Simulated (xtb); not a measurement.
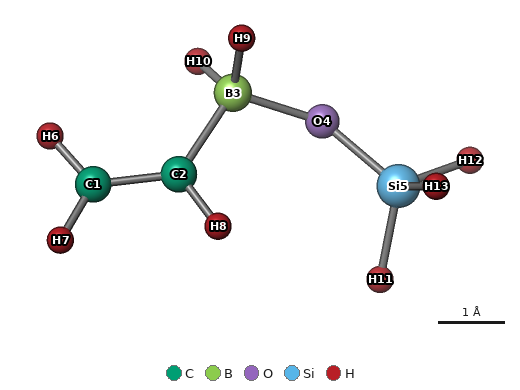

*The input geometry (ball-and-stick view, seen at a tilt; atoms are numbered from 1 in the order of the input).*

# C$_{2}$H$_{8}$BOSi (charge −1): energy and gradient calculation

The run: energy and gradient calculation of C$_{2}$H$_{8}$BOSi, charge −1, SMILES C=C[BH2-]O[SiH3]. Method and program: GFN1-xTB (xtb 6.7.1).

The geometry comes from this level: GFN2-xTB.

The input (start.xyz)
```
13

C     -1.661920     1.661210     0.871120
C     -0.817270     0.683750     0.580930
B      0.721670     0.819130     0.117580
O      1.131140    -0.379090    -0.691580
Si     0.916570    -1.899840    -0.928450
H     -1.369130     2.698890     0.781620
H     -2.684840     1.505390     1.211870
H     -1.191050    -0.336600     0.689230
H      1.432320     0.856810     1.109310
H      0.905190     1.794320    -0.578690
H     -0.416910    -2.300710    -1.452190
H      1.908300    -2.308890    -1.953380
H      1.125910    -2.794380     0.242610
```

Launch command:
```bash
xtb -c -1 --grad --json --gfn1 -- start.xyz > run.log 2> xtb.err
```

Output
```
* xtb version 6.7.1
   ID    Z sym.   atoms
    1    6 C      1, 2
    2    5 B      3
    3    8 O      4
    4   14 Si     5
    5    1 H      6-13

           -------------------------------------------------
          |                Calculation Setup                |
           -------------------------------------------------

          program call               : xtb -c -1 --grad --json --gfn1 -- start.xyz
          coordinate file            : start.xyz
          omp threads                :                     1

########################################################################
[WARNING] Please study the warnings concerning your input carefully
-1- prog_main_parseArguments: The use of '--gfn1' is discouraged, please use '--gfn 1' next time
########################################################################

           -------------------------------------------------
          |                 G F N 1 - x T B                 |
           -------------------------------------------------

      * Hamiltonian:
        H0-scaling (s, p, d)           1.850000    2.250000    2.000000
        zeta-weighting                 0.000000
      * Dispersion:
        s8                             2.400000
        a1                             0.630000
        a2                             5.000000
        s9                             0.000000
      * Repulsion:
        kExp                           1.500000
        rExp                           1.000000
      * Coulomb:
        alpha                          2.000000
        third order                    atomic
        anisotropic                    false
      * Halogen bond correction:
        rad-scale                      1.300000
        damping                        0.440000

          ...................................................
          :                      SETUP                      :
          :.................................................:
          :  # basis functions                  42          :
          :  # atomic orbitals                  41          :
          :  # shells                           27          :
          :  # electrons                        30          :
          :  # halogen bonds                     0          :
          :  max. iterations                   250          :
          :  Hamiltonian                  GFN1-xTB          :
          :  restarted?                      false          :
          :  GBSA solvation                  false          :
          :  PC potential                    false          :
          :  electronic temp.          300.0000000     K    :
          :  accuracy                    1.0000000          :
          :  -> integral cutoff          0.2500000E+02      :
          :  -> integral neglect         0.1000000E-07      :
          :  -> SCF convergence          0.1000000E-05 Eh   :
          :  -> wf. convergence          0.2000000E-04 e    :
          :  Broyden damping             0.4000000          :
          :  net charge                         -1          :
          :  unpaired electrons                  0          :
          ...................................................

 iter      E             dE          RMSdq      gap      omega  full diag
   1    -16.9710475 -0.169710E+02  0.818E+00    5.30       0.0  T
   2    -16.9964181 -0.253706E-01  0.487E+00    4.82       1.0  T
   3    -16.9969779 -0.559798E-03  0.927E-01    4.35       1.0  T
   4    -17.0003745 -0.339658E-02  0.318E-01    4.46       1.0  T
   5    -17.0007473 -0.372823E-03  0.233E-02    4.53       1.2  T
   6    -17.0007535 -0.619339E-05  0.268E-03    4.54      10.3  T
   7    -17.0007536 -0.510490E-07  0.828E-04    4.54      33.5  T
   8    -17.0007536 -0.296140E-08  0.246E-04    4.54     112.8  T
   9    -17.0007536 -0.156554E-09  0.393E-05    4.54     706.5  T
  10    -17.0007536 -0.399680E-11  0.134E-05    4.54    2063.5  T

   *** convergence criteria satisfied after 10 iterations ***

         #    Occupation            Energy/Eh            Energy/eV
      -------------------------------------------------------------
         1        2.0000           -0.5716257             -15.5547
       ...           ...                  ...                  ...
         9        2.0000           -0.3116358              -8.4800
        10        2.0000           -0.3022262              -8.2240
        11        2.0000           -0.2875113              -7.8236
        12        2.0000           -0.2848437              -7.7510
        13        2.0000           -0.2598335              -7.0704
        14        2.0000           -0.2278954              -6.2013
        15        2.0000           -0.2124880              -5.7821 (HOMO)
        16                         -0.0457254              -1.2443 (LUMO)
        17                          0.0066783               0.1817
        18                          0.0320381               0.8718
        19                          0.0445110               1.2112
        20                          0.0579141               1.5759
       ...                                ...                  ...
        41                          1.6013295              43.5744
      -------------------------------------------------------------
                  HL-Gap            0.1667625 Eh            4.5378 eV
             Fermi-level           -0.1291067 Eh           -3.5132 eV

 SCC (total)                   0 d,  0 h,  0 min,  0.011 sec
 SCC setup                      ...        0 min,  0.000 sec (  0.795%)
 Dispersion                     ...        0 min,  0.000 sec (  0.369%)
 classical contributions        ...        0 min,  0.000 sec (  0.153%)
 integral evaluation            ...        0 min,  0.003 sec ( 24.452%)
 iterations                     ...        0 min,  0.003 sec ( 27.652%)
 molecular gradient             ...        0 min,  0.005 sec ( 45.439%)
 printout                       ...        0 min,  0.000 sec (  1.062%)

         :::::::::::::::::::::::::::::::::::::::::::::::::::::
         ::                     SUMMARY                     ::
         :::::::::::::::::::::::::::::::::::::::::::::::::::::
         :: total energy             -16.816333574376 Eh    ::
         :: gradient norm              0.050591902703 Eh/a0 ::
         :: HOMO-LUMO gap              4.537839373549 eV    ::
         ::.................................................::
         :: SCC energy               -17.000753594312 Eh    ::
         :: -> electrostatic           0.126580391060 Eh    ::
         :: repulsion energy           0.188631355500 Eh    ::
         :: dispersion energy         -0.004211335564 Eh    ::
         :: halogen bond corr.         0.000000000000 Eh    ::
         :: add. restraining           0.000000000000 Eh    ::
         :: total charge              -1.000000000000 e     ::
         :::::::::::::::::::::::::::::::::::::::::::::::::::::

           -------------------------------------------------
          |                Property Printout                |
           -------------------------------------------------

    * Orbital Energies and Occupations

         #    Occupation            Energy/Eh            Energy/eV
      -------------------------------------------------------------
         1        2.0000           -0.5716257             -15.5547
       ...           ...                  ...                  ...
         3        2.0000           -0.4436032             -12.0711
         4        2.0000           -0.4062712             -11.0552
         5        2.0000           -0.3837504             -10.4424
         6        2.0000           -0.3677467             -10.0069
         7        2.0000           -0.3642744              -9.9124
         8        2.0000           -0.3573352              -9.7236
         9        2.0000           -0.3116358              -8.4800
        10        2.0000           -0.3022262              -8.2240
        11        2.0000           -0.2875113              -7.8236
        12        2.0000           -0.2848437              -7.7510
        13        2.0000           -0.2598335              -7.0704
        14        2.0000           -0.2278954              -6.2013
        15        2.0000           -0.2124880              -5.7821 (HOMO)
        16                         -0.0457254              -1.2443 (LUMO)
        17                          0.0066783               0.1817
        18                          0.0320381               0.8718
        19                          0.0445110               1.2112
        20                          0.0579141               1.5759
        21                          0.0952211               2.5911
        22                          0.1096563               2.9839
        23                          0.1112885               3.0283
        24                          0.1235725               3.3626
        25                          0.1326079               3.6084
        26                          0.1428029               3.8859
       ...                                ...                  ...
        41                          1.6013295              43.5744
      -------------------------------------------------------------
                  HL-Gap            0.1667625 Eh            4.5378 eV
             Fermi-level           -0.1291067 Eh           -3.5132 eV

  Mulliken/CM5 charges         n(s)   n(p)   n(d)
     1C    -0.14367 -0.24087   1.025  3.118  0.000
     2C    -0.08789 -0.09028   1.123  2.965  0.000
     3B     0.17417 -0.10687   0.842  1.983  0.000
     4O    -0.40773 -0.41799   1.638  4.770  0.000
     5Si    0.22237 -0.01401   1.107  1.872  0.800
     6H    -0.01517  0.03907   1.015  0.000  0.000
     7H    -0.03093  0.02077   1.031  0.000  0.000
     8H    -0.01021  0.05179   1.010  0.000  0.000
     9H    -0.16786 -0.06357   1.168  0.000  0.000
    10H    -0.17290 -0.06656   1.173  0.000  0.000
    11H    -0.11777 -0.03543   1.118  0.000  0.000
    12H    -0.12323 -0.03896   1.123  0.000  0.000
    13H    -0.11919 -0.03709   1.119  0.000  0.000

Wiberg/Mayer (AO) data.
largest (>0.10) Wiberg bond orders for each atom

 ---------------------------------------------------------------------------
     #   Z sym  total        # sym  WBO       # sym  WBO       # sym  WBO
 ---------------------------------------------------------------------------
     1   6 C    3.977 --     2 C    1.961     6 H    0.980     7 H    0.979
     2   6 C    3.917 --     1 C    1.961     8 H    0.965     3 B    0.942
     3   5 B    3.539 --     2 C    0.942    10 H    0.930     9 H    0.914
                             4 O    0.686
     4   8 O    2.475 --     5 Si   1.732     3 B    0.686
     5  14 Si   4.644 --     4 O    1.732    11 H    0.946    13 H    0.946
                            12 H    0.945
     6   1 H    1.012 --     1 C    0.980
     7   1 H    1.012 --     1 C    0.979
     8   1 H    1.007 --     2 C    0.965
     9   1 H    0.982 --     3 B    0.914
    10   1 H    0.982 --     3 B    0.930
    11   1 H    0.985 --     5 Si   0.946
    12   1 H    0.984 --     5 Si   0.945
    13   1 H    0.984 --     5 Si   0.946
 ---------------------------------------------------------------------------

Topologies differ in total number of bonds
Writing topology from bond orders to xtbtopo.mol

 dipole moment from electron density (au)
     X       Y       Z
  -1.1063  -0.3646   0.3607  total (Debye):    3.099

           -------------------------------------------------
          | TOTAL ENERGY              -16.816333574376 Eh   |
          | GRADIENT NORM               0.050591902703 Eh/α |
          | HOMO-LUMO GAP               4.537839373549 eV   |
           -------------------------------------------------

------------------------------------------------------------------------
------------------------------------------------------------------------
 total:
 *  cpu-time:     0 d,  0 h,  0 min,  0.019 sec
 * ratio c/w:     0.999 speedup
 SCF:
 *  cpu-time:     0 d,  0 h,  0 min,  0.012 sec
 * ratio c/w:     0.999 speedup
```

Standard error
```
normal termination of xtb
```

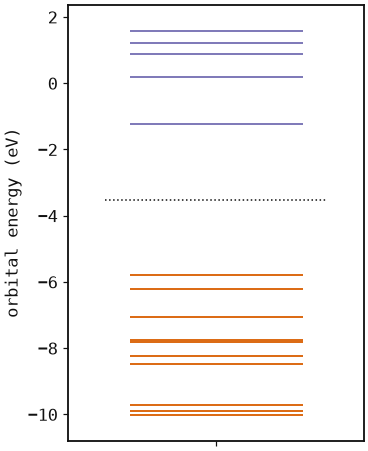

*Orbital energies near the frontier; the dotted line parts filled from empty levels, and levels within 0.02 eV of each other stand side by side.*

Highest filled −5.78 eV, lowest empty −1.24 eV, 4.54 eV apart.

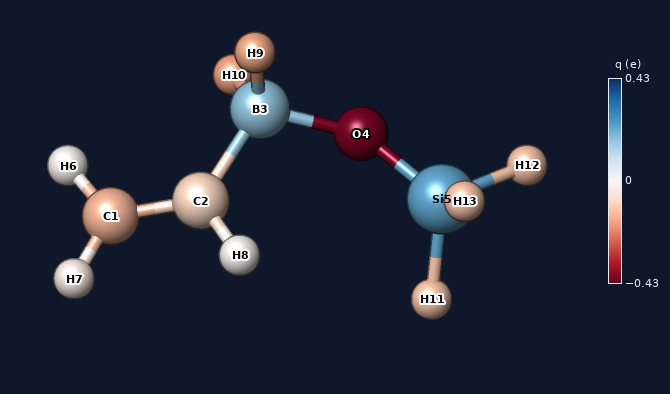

*Mulliken charges, as the colour of each atom (ball-and-stick view, seen at a tilt; atoms are numbered from 1 in the order of the input).*

By element: C −0.14 to −0.09, B +0.17, O −0.41, Si +0.22 and H −0.17 to −0.01 e.

Results in brief

- outcome: converged
- electrons treated: 30
- total energy: −16.816334 hartree
- dispersion energy: −0.004211 hartree
- basis functions: 42
- largest force: 1.861 eV/Å
- HOMO: −5.78 eV
- LUMO: −1.24 eV
- hardware: 1 thread of Intel Xeon (Sapphire Rapids), 192 GiB of memory available, shared host
- peak memory: 0.069 GiB
